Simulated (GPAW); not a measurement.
**A Ge chain with one atom pushed 0.7 Å aside at constant bond length: converging a transmission**

How do the numerical settings move the conductance of a Ge chain with one atom pushed 0.7 Å aside at constant bond length?

Program: GPAW 26.7.0. Level of theory: GPAW LCAO, PAW setups; Landauer transmission from Green's functions with principal layers (ASE), zero bias. Results are calculated unless marked as measured.

## Step 1: Set-up

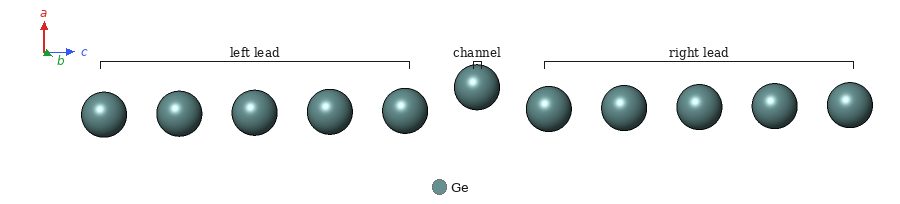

The cell as given, from the side, with the c axis across the page (germanium teal).

The cell holds 11 atoms: 11 Ge. Its edges and angles: a = 9.000 Å, b = 9.000 Å, c = 25.637 Å, α = 90.0°, β = 90.0°, γ = 90.0°. Regions: left lead, 5 atoms (5 Ge); channel, 1 atom (1 Ge); right lead, 5 atoms (5 Ge). Vacuum lies along a and b. The structure is stacked along c, and the current runs across the ab planes.

## Step 2: Base settings

All settings start at ordinary values; they are then varied in turn, with meshes following the cell where its length changes.

Contents of run.py:

```python
import json
import numpy as np
from ase import Atoms
from ase.transport.calculators import TransportCalculator
from gpaw import GPAW, FermiDirac
from gpaw.lcao.tools import get_lcao_hamiltonian
from scipy.linalg import eigh

# The junction with lead layers at both ends, along the third cell vector
device = Atoms(
    ['Ge', 'Ge', 'Ge', 'Ge', 'Ge', 'Ge', 'Ge', 'Ge', 'Ge', 'Ge', 'Ge'],
    positions=[
        [4.50000, 4.50000, 1.17500],
        [4.50000, 4.50000, 3.52500],
        [4.50000, 4.50000, 5.87500],
        [4.50000, 4.50000, 8.22500],
        [4.50000, 4.50000, 10.57500],
        [5.20000, 4.50000, 12.81832],
        [4.50000, 4.50000, 15.06165],
        [4.50000, 4.50000, 17.41165],
        [4.50000, 4.50000, 19.76165],
        [4.50000, 4.50000, 22.11165],
        [4.50000, 4.50000, 24.46165]],
    cell=[[9.0, 0.0, 0.0], [0.0, 9.0, 0.0], [0.0, 0.0, 25.63665]],
    pbc=True)

# One principal layer of the lead: the first 3 atoms of the device
lead = Atoms(
    ['Ge', 'Ge', 'Ge'],
    positions=[
        [4.50000, 4.50000, 1.17500],
        [4.50000, 4.50000, 3.52500],
        [4.50000, 4.50000, 5.87500]],
    cell=[[9.0, 0.0, 0.0], [0.0, 9.0, 0.0], [0.0, 0.0, 7.05]],
    pbc=True)

settings = dict(mode='lcao', basis='dzp', xc='LDA', h=0.2,
                occupations=FermiDirac(0.1), maxiter=250,
                mixer=dict(beta=0.1, nmaxold=8, weight=100.0),
                convergence=dict(density=0.0001))
energies = np.arange(-2, 2 + 1e-9, 0.05)
eta = 0.0001
n1, n2 = 1, 1
# k and -k transmit alike, so half of the mesh across the current serves
mesh = [(i, j) for i in range(n1) for j in range(n2) if (i, j) <= (-i % n1, -j % n2)]
weights = np.array([1 if (i, j) == (-i % n1, -j % n2) else 2 for i, j in mesh]) / (n1 * n2)

# [... helper functions left out ...]
fermi_lead = ground_state(lead, (1, 1, 16), 'lead.txt')
fermi_device = ground_state(device, (1, 1, 3), 'device.txt')
# [... loop over the mesh left out, but for ...]
        # Shift the lead onto the potential of the device's first layer
        shift = ((H[:, 0, 0] - H0[:, 0, 0]) / S0[0, 0]).real.mean()
# [...]
kT = 8.617333e-5 * 500
bias = [0.1, 0.2, 0.5, 1.0, 1.5, 2.0]
# [... integrals and printing left out ...]
```

On the command line:

```sh
$ OMP_NUM_THREADS=1 OPENBLAS_NUM_THREADS=2 python run.py
```

Output:

```text
basis functions: device 143, principal layer 39
Fermi level: lead -3.7682 eV, device -3.7326 eV; lead shifted by -0.0146 eV
largest coupling past the next layer 9.55e-06 eV, largest misfit of the first layer 0.012 eV
  E-E_F (eV)   T (one spin)  [channel counts left out]
    -2.000    9.0699e-01
    -1.950    8.9946e-01
    -1.900    8.9097e-01
    -1.850    8.8135e-01
    -1.800    8.7038e-01
    -1.750    8.5783e-01
    -1.700    8.4334e-01
    -1.650    8.2652e-01
    -1.600    8.0683e-01
    -1.550    7.8357e-01
    -1.500    7.5581e-01
    -1.450    7.2234e-01
    -1.400    6.8146e-01
    -1.350    6.3086e-01
    -1.300    5.6729e-01
    -1.250    4.8610e-01
[...]
1.650    2.9638e+00
     1.700    2.9629e+00
     1.750    2.9618e+00
     1.800    2.9604e+00
     1.850    2.9589e+00
     1.900    2.9571e+00
     1.950    2.9551e+00
     2.000    2.9528e+00
conductance at 500 K: 2.8907 G0 a cell; thermopower -0.5262 uV/K
current from the zero-bias T(E) at 0.1 V: 22.397 uA
current from the zero-bias T(E) at 0.2 V: 44.789 uA
current from the zero-bias T(E) at 0.5 V: 111.9 uA
current from the zero-bias T(E) at 1.0 V: 223.19 uA
current from the zero-bias T(E) at 1.5 V: 332.86 uA
current from the zero-bias T(E) at 2.0 V: 437.35 uA
```

Run time: 40 s. Hardware: 2 threads of Arm Neoverse N1, shared host; peak memory 0.82 GiB.

Numbers from this step:

```yaml
conductance: 2.891 G₀
largest_coupling_past_the_next_principal_layer: 9.55e-6 eV
largest_misfit_of_the_first_principal_layer: 0.01205 eV
shift_that_aligns_the_lead: -0.01458 eV
basis_functions_of_the_junction: 143
basis_functions_of_a_principal_layer: 39
transmission_at_the_fermi_level_one_spin: 2.891
```

One spin. Table of transmission, zone mean by energy, zero at the Fermi level:

| energy (eV) | transmission, zone mean |
| --- | --- |
| -2.000 | 0.907 |
| -1.800 | 0.870 |
| -1.600 | 0.807 |
| -1.400 | 0.681 |
| -1.200 | 0.380 |
| -1.000 | 2.25 |
| -0.800 | 2.61 |
| -0.600 | 2.74 |
| -0.400 | 2.82 |
| -0.200 | 2.86 |
| 0.000 | 2.89 |
| 0.200 | 2.91 |
| 0.400 | 2.93 |
| 0.600 | 2.94 |
| 0.800 | 2.95 |
| 1.000 | 2.96 |
| 1.200 | 2.96 |
| 1.400 | 2.97 |
| 1.600 | 2.96 |
| 1.800 | 2.96 |
| 2.000 | 2.95 |

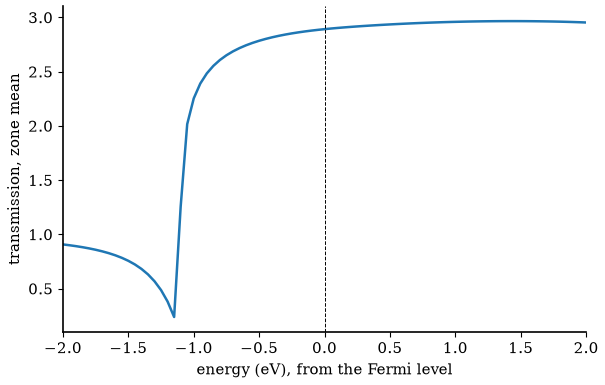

Transmission, zone mean against energy.

Not self-consistent under bias; the bias window is split evenly. Table of current through one cell, from the zero-bias transmission by bias:

| bias (V) | current through one cell, from the zero-bias transmission (μA) |
| --- | --- |
| 0.100 | 22.4 |
| 0.200 | 44.8 |
| 0.500 | 112 |
| 1.000 | 223 |
| 1.500 | 333 |
| 2.000 | 437 |

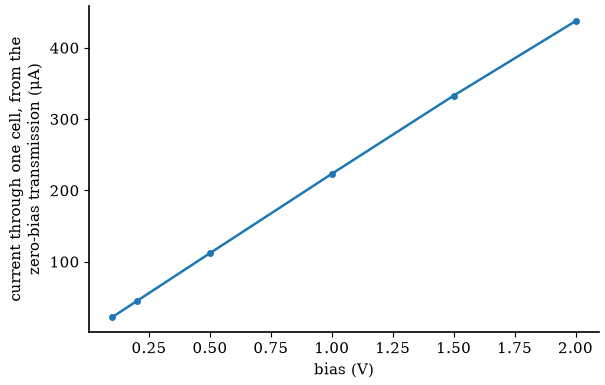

Current through one cell, from the zero-bias transmission, plotted against bias.

Couplings past the next layer reach 9.5e-6 eV, small enough to drop; the matrix elements of the cell's first layer differ from the bulk lead's by up to 0.012 eV. That layer keeps its own values in the calculation, and only beyond it is the lead taken as perfect. The Fermi levels of lead and junction count from different zeros of potential, one for each periodic cell; with both set to zero, the small remaining shift is what aligns them. By hand: G = 2.891 × 77.48 μS = 224 μS, a resistance of 4.46 kΩ; at 0.1 V a linear junction would pass 22.4 μA, and the integral over the bias window gives 22.4 μA.

## Step 3: Varying the width of the vacuum box

The images of the wire across the vacuum must not overlap or polarise each other.

The cell differs from the one that the last finished run ended in (a 9.000 → 5.000 Å, b 9.000 → 5.000 Å).

Changes to run.py since step 2:

```diff
@@ -12,14 +12,14 @@
     positions=[
-        [4.50000, 4.50000, 1.17500],
-        [4.50000, 4.50000, 3.52500],
-        [4.50000, 4.50000, 5.87500],
-        [4.50000, 4.50000, 8.22500],
-        [4.50000, 4.50000, 10.57500],
-        [5.20000, 4.50000, 12.81832],
-        [4.50000, 4.50000, 15.06165],
-        [4.50000, 4.50000, 17.41165],
-        [4.50000, 4.50000, 19.76165],
-        [4.50000, 4.50000, 22.11165],
-        [4.50000, 4.50000, 24.46165]],
-    cell=[[9.0, 0.0, 0.0], [0.0, 9.0, 0.0], [0.0, 0.0, 25.63665]],
+        [2.50000, 2.50000, 1.17500],
+        [2.50000, 2.50000, 3.52500],
+        [2.50000, 2.50000, 5.87500],
+        [2.50000, 2.50000, 8.22500],
+        [2.50000, 2.50000, 10.57500],
+        [3.20000, 2.50000, 12.81832],
+        [2.50000, 2.50000, 15.06165],
+        [2.50000, 2.50000, 17.41165],
+        [2.50000, 2.50000, 19.76165],
+        [2.50000, 2.50000, 22.11165],
+        [2.50000, 2.50000, 24.46165]],
+    cell=[[5.0, 0.0, 0.0], [0.0, 5.0, 0.0], [0.0, 0.0, 25.63665]],
     pbc=True)
@@ -30,6 +30,6 @@
     positions=[
-        [4.50000, 4.50000, 1.17500],
-        [4.50000, 4.50000, 3.52500],
-        [4.50000, 4.50000, 5.87500]],
-    cell=[[9.0, 0.0, 0.0], [0.0, 9.0, 0.0], [0.0, 0.0, 7.05]],
+        [2.50000, 2.50000, 1.17500],
+        [2.50000, 2.50000, 3.52500],
+        [2.50000, 2.50000, 5.87500]],
+    cell=[[5.0, 0.0, 0.0], [0.0, 5.0, 0.0], [0.0, 0.0, 7.05]],
     pbc=True)
```

Output:

```text
basis functions: device 143, principal layer 39
Fermi level: lead -0.4237 eV, device -0.3742 eV; lead shifted by -0.0007 eV
largest coupling past the next layer 9.53e-06 eV, largest misfit of the first layer 0.015 eV
  E-E_F (eV)   T (one spin)  [channel counts left out]
    -2.000    9.3543e-01
    -1.950    9.3050e-01
    -1.900    9.2501e-01
    -1.850    9.1887e-01
    -1.800    9.1197e-01
    -1.750    9.0417e-01
    -1.700    8.9530e-01
    -1.650    8.8516e-01
    -1.600    8.7345e-01
    -1.550    8.5985e-01
    -1.500    8.4388e-01
    -1.450    8.2493e-01
    -1.400    8.0215e-01
    -1.350    7.7438e-01
    -1.300    7.3992e-01
    -1.250    6.9625e-01
[...]
1.650    2.7954e+00
     1.700    2.7799e+00
     1.750    2.7636e+00
     1.800    2.7463e+00
     1.850    2.7281e+00
     1.900    2.7091e+00
     1.950    2.6892e+00
     2.000    2.6685e+00
conductance at 500 K: 2.8712 G0 a cell; thermopower -0.6926 uV/K
current from the zero-bias T(E) at 0.1 V: 22.245 uA
current from the zero-bias T(E) at 0.2 V: 44.483 uA
current from the zero-bias T(E) at 0.5 V: 111.09 uA
current from the zero-bias T(E) at 1.0 V: 221.24 uA
current from the zero-bias T(E) at 1.5 V: 329 uA
current from the zero-bias T(E) at 2.0 V: 428 uA
```

Wall time 46 s (2 threads); peak memory 0.44 GiB.

This step gave:

* conductance: 2.871 G₀
* largest coupling past the next principal layer: 9.53e-6 eV
* largest misfit of the first principal layer: 0.01498 eV
* shift that aligns the lead: -6.62e-4 eV
* transmission at the Fermi level (one spin): 2.872

One spin. Table of transmission, zone mean by energy, zero at the Fermi level:

| energy (eV) | transmission, zone mean |
| --- | --- |
| -2.000 | 0.935 |
| -1.800 | 0.912 |
| -1.600 | 0.873 |
| -1.400 | 0.802 |
| -1.200 | 0.639 |
| -1.000 | 1.89 |
| -0.800 | 2.49 |
| -0.600 | 2.67 |
| -0.400 | 2.77 |
| -0.200 | 2.83 |
| 0.000 | 2.87 |
| 0.200 | 2.90 |
| 0.400 | 2.92 |
| 0.600 | 2.92 |
| 0.700 | 2.93 |
| 0.800 | 2.93 |
| 1.000 | 2.92 |
| 1.200 | 2.89 |
| 1.400 | 2.86 |
| 1.600 | 2.81 |
| 1.800 | 2.75 |
| 2.000 | 2.67 |

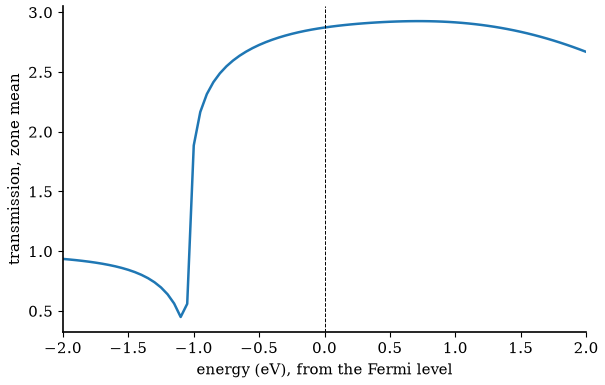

Transmission, zone mean, plotted against energy.

Not self-consistent under bias; the bias window is split evenly. Table of current through one cell, from the zero-bias transmission by bias:

| bias (V) | current through one cell, from the zero-bias transmission (μA) |
| --- | --- |
| 0.100 | 22.2 |
| 0.200 | 44.5 |
| 0.500 | 111 |
| 1.000 | 221 |
| 1.500 | 329 |
| 2.000 | 428 |

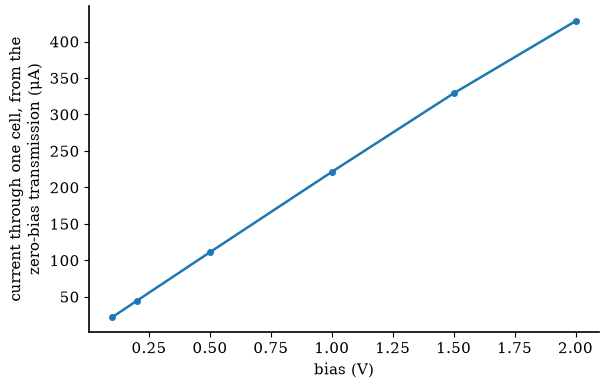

Current through one cell, from the zero-bias transmission, plotted against bias.

The conductance, 2.87 G₀, lies 0.7 % below that of the base run.

## Step 4: Varying the width of the vacuum box, box 6 Å

The cell differs from the one that the last finished run ended in (a 5.000 → 6.000 Å, b 5.000 → 6.000 Å).

Changes to run.py since step 3:

```diff
@@ -12,14 +12,14 @@
     positions=[
-        [2.50000, 2.50000, 1.17500],
-        [2.50000, 2.50000, 3.52500],
-        [2.50000, 2.50000, 5.87500],
-        [2.50000, 2.50000, 8.22500],
-        [2.50000, 2.50000, 10.57500],
-        [3.20000, 2.50000, 12.81832],
-        [2.50000, 2.50000, 15.06165],
-        [2.50000, 2.50000, 17.41165],
-        [2.50000, 2.50000, 19.76165],
-        [2.50000, 2.50000, 22.11165],
-        [2.50000, 2.50000, 24.46165]],
-    cell=[[5.0, 0.0, 0.0], [0.0, 5.0, 0.0], [0.0, 0.0, 25.63665]],
+        [3.00000, 3.00000, 1.17500],
+        [3.00000, 3.00000, 3.52500],
+        [3.00000, 3.00000, 5.87500],
+        [3.00000, 3.00000, 8.22500],
+        [3.00000, 3.00000, 10.57500],
+        [3.70000, 3.00000, 12.81832],
+        [3.00000, 3.00000, 15.06165],
+        [3.00000, 3.00000, 17.41165],
+        [3.00000, 3.00000, 19.76165],
+        [3.00000, 3.00000, 22.11165],
+        [3.00000, 3.00000, 24.46165]],
+    cell=[[6.0, 0.0, 0.0], [0.0, 6.0, 0.0], [0.0, 0.0, 25.63665]],
     pbc=True)
@@ -30,6 +30,6 @@
     positions=[
-        [2.50000, 2.50000, 1.17500],
-        [2.50000, 2.50000, 3.52500],
-        [2.50000, 2.50000, 5.87500]],
-    cell=[[5.0, 0.0, 0.0], [0.0, 5.0, 0.0], [0.0, 0.0, 7.05]],
+        [3.00000, 3.00000, 1.17500],
+        [3.00000, 3.00000, 3.52500],
+        [3.00000, 3.00000, 5.87500]],
+    cell=[[6.0, 0.0, 0.0], [0.0, 6.0, 0.0], [0.0, 0.0, 7.05]],
     pbc=True)
```

Output:

```text
basis functions: device 143, principal layer 39
Fermi level: lead -1.9915 eV, device -1.9434 eV; lead shifted by -0.0177 eV
largest coupling past the next layer 9.57e-06 eV, largest misfit of the first layer 0.014 eV
  E-E_F (eV)   T (one spin)  [channel counts left out]
    -2.000    9.1200e-01
    -1.950    9.0496e-01
    -1.900    8.9704e-01
    -1.850    8.8811e-01
    -1.800    8.7797e-01
    -1.750    8.6641e-01
    -1.700    8.5314e-01
    -1.650    8.3780e-01
    -1.600    8.1991e-01
    -1.550    7.9889e-01
    -1.500    7.7391e-01
    -1.450    7.4390e-01
    -1.400    7.0738e-01
    -1.350    6.6227e-01
    -1.300    6.0558e-01
    -1.250    5.3283e-01
[...]
1.650    2.9334e+00
     1.700    2.9297e+00
     1.750    2.9256e+00
     1.800    2.9211e+00
     1.850    2.9161e+00
     1.900    2.9107e+00
     1.950    2.9048e+00
     2.000    2.8985e+00
conductance at 500 K: 2.8824 G0 a cell; thermopower -0.5665 uV/K
current from the zero-bias T(E) at 0.1 V: 22.332 uA
current from the zero-bias T(E) at 0.2 V: 44.66 uA
current from the zero-bias T(E) at 0.5 V: 111.56 uA
current from the zero-bias T(E) at 1.0 V: 222.45 uA
current from the zero-bias T(E) at 1.5 V: 331.6 uA
current from the zero-bias T(E) at 2.0 V: 435.34 uA
```

It took 36 s on 2 threads; peak memory 0.49 GiB.

This step gave:

| Quantity | Value |
| --- | --- |
| conductance | 2.882 G₀ |
| largest coupling past the next principal layer | 9.57e-6 eV |
| largest misfit of the first principal layer | 0.01424 eV |
| shift that aligns the lead | -0.01772 eV |
| transmission at the Fermi level (one spin) | 2.883 |

One spin. Transmission, zone mean against energy, zero at the Fermi level:

| energy (eV) | transmission, zone mean |
| --- | --- |
| -2.0000 | 0.912 |
| -1.7500 | 0.866 |
| -1.5000 | 0.774 |
| -1.2500 | 0.533 |
| -1.0000 | 2.21 |
| -0.7500 | 2.63 |
| -0.5000 | 2.77 |
| -0.2500 | 2.84 |
| 0.0000 | 2.88 |
| 0.2500 | 2.91 |
| 0.5000 | 2.93 |
| 0.7500 | 2.94 |
| 1.0000 | 2.95 |
| 1.2500 | 2.95 |
| 1.5000 | 2.94 |
| 1.7500 | 2.93 |
| 2.0000 | 2.90 |

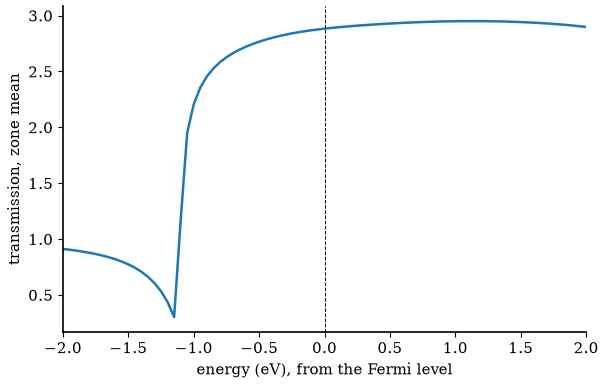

Transmission, zone mean, plotted against energy.

Not self-consistent under bias; the bias window is split evenly. The current through one cell, from the zero-bias transmission by bias:

| bias (V) | current through one cell, from the zero-bias transmission (μA) |
| --- | --- |
| 0.100 | 22.3 |
| 0.200 | 44.7 |
| 0.500 | 112 |
| 1.000 | 222 |
| 1.500 | 332 |
| 2.000 | 435 |

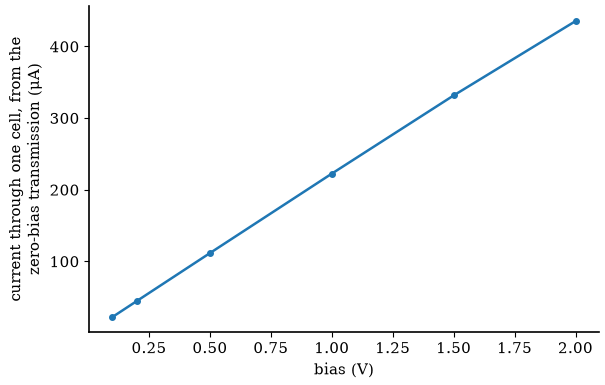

Current through one cell, from the zero-bias transmission against bias.

The conductance, 2.88 G₀, lies 0.3 % below that of the base run.

## Step 5: Varying the width of the vacuum box, box 7.5 × 7.5 Å

The cell differs from the one that the last finished run ended in (a 6.000 → 7.500 Å, b 6.000 → 7.500 Å).

Changes to run.py since step 4:

```diff
@@ -12,14 +12,14 @@
     positions=[
-        [3.00000, 3.00000, 1.17500],
-        [3.00000, 3.00000, 3.52500],
-        [3.00000, 3.00000, 5.87500],
-        [3.00000, 3.00000, 8.22500],
-        [3.00000, 3.00000, 10.57500],
-        [3.70000, 3.00000, 12.81832],
-        [3.00000, 3.00000, 15.06165],
-        [3.00000, 3.00000, 17.41165],
-        [3.00000, 3.00000, 19.76165],
-        [3.00000, 3.00000, 22.11165],
-        [3.00000, 3.00000, 24.46165]],
-    cell=[[6.0, 0.0, 0.0], [0.0, 6.0, 0.0], [0.0, 0.0, 25.63665]],
+        [3.75000, 3.75000, 1.17500],
+        [3.75000, 3.75000, 3.52500],
+        [3.75000, 3.75000, 5.87500],
+        [3.75000, 3.75000, 8.22500],
+        [3.75000, 3.75000, 10.57500],
+        [4.45000, 3.75000, 12.81832],
+        [3.75000, 3.75000, 15.06165],
+        [3.75000, 3.75000, 17.41165],
+        [3.75000, 3.75000, 19.76165],
+        [3.75000, 3.75000, 22.11165],
+        [3.75000, 3.75000, 24.46165]],
+    cell=[[7.5, 0.0, 0.0], [0.0, 7.5, 0.0], [0.0, 0.0, 25.63665]],
     pbc=True)
@@ -30,6 +30,6 @@
     positions=[
-        [3.00000, 3.00000, 1.17500],
-        [3.00000, 3.00000, 3.52500],
-        [3.00000, 3.00000, 5.87500]],
-    cell=[[6.0, 0.0, 0.0], [0.0, 6.0, 0.0], [0.0, 0.0, 7.05]],
+        [3.75000, 3.75000, 1.17500],
+        [3.75000, 3.75000, 3.52500],
+        [3.75000, 3.75000, 5.87500]],
+    cell=[[7.5, 0.0, 0.0], [0.0, 7.5, 0.0], [0.0, 0.0, 7.05]],
     pbc=True)
```

Output:

```text
basis functions: device 143, principal layer 39
Fermi level: lead -3.2143 eV, device -3.1739 eV; lead shifted by -0.0143 eV
largest coupling past the next layer 9.55e-06 eV, largest misfit of the first layer 0.013 eV
  E-E_F (eV)   T (one spin)  [channel counts left out]
    -2.000    9.0691e-01
    -1.950    8.9939e-01
    -1.900    8.9091e-01
[...]
1.950    2.9497e+00
     2.000    2.9470e+00
conductance at 500 K: 2.8888 G0 a cell; thermopower -0.531 uV/K
current from the zero-bias T(E) at 0.1 V: 22.382 uA
current from the zero-bias T(E) at 0.2 V: 44.759 uA
current from the zero-bias T(E) at 0.5 V: 111.82 uA
current from the zero-bias T(E) at 1.0 V: 223.03 uA
current from the zero-bias T(E) at 1.5 V: 332.64 uA
current from the zero-bias T(E) at 2.0 V: 437.06 uA
```

Elapsed: 34 s, on 2 threads; peak memory 0.63 GiB.

The conductance equals that of the base run to 0.2 %.

(Continued in part 2 of 4.)

[Logs are printed without paths, hosts, clocks, repeated set-up lines and the standing remarks that a program may print on its own settings, such as how far it seeks lower states.]

[Hosts, paths, dates, database ids (printed as entryN), source tags and the programs' standing remarks are cut or masked in the printed files.]
